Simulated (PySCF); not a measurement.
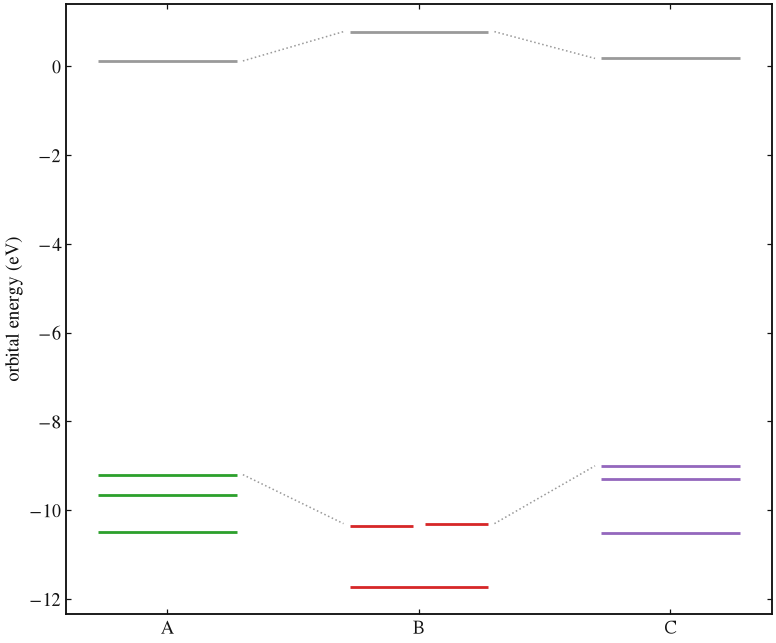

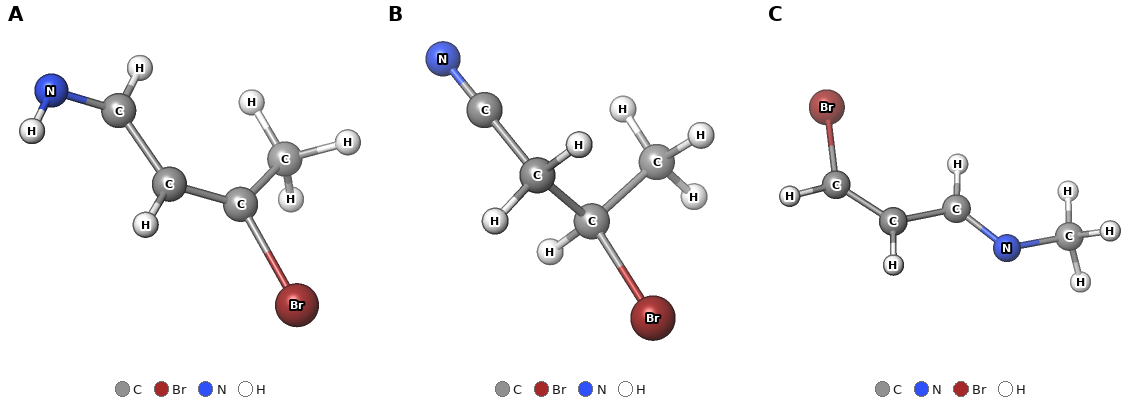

Related molecules: A is C₄H₆BrN, SMILES [H]/N=C\C=C(/C)Br; B is C₄H₆BrN, SMILES C[C@@H](Br)CC#N; C is C₄H₆BrN, SMILES C/N=C/C=C\Br. Frontier orbital energies, ωB97X-D/def2-SVPD in PySCF, at a GFN2-xTB geometry (no frequency check); drawn are at most three filled levels and, in grey, the LUMO with any level within 0.03 eV of it; dotted lines join the HOMOs and the LUMOs.

Q: What does the change do to the frontier levels?

A: From A to B the HOMO falls by 1.10 eV and the LUMO rises by 0.66 eV, so the separation goes from 9.32 to 11.08 eV. From A to C the HOMO rises by 0.20 eV and the LUMO rises by 0.06 eV, so the separation goes from 9.32 to 9.18 eV.

Limits of at least one run: empty levels above zero depend strongly on the basis; one conformer of a flexible molecule; spin-orbit coupling is left out, and with Br it can shift these levels and split any degenerate set; the tight-binding geometry is rougher than a DFT one and adds to the error.

Timing: 3 timed runs behind this (TDDFT wB97X-D/def2-SVPD; inputs of 12 atoms) took 38 to 48 s of wall time each, on one thread of Intel Xeon. The hosts were shared with other jobs, which can slow a run.
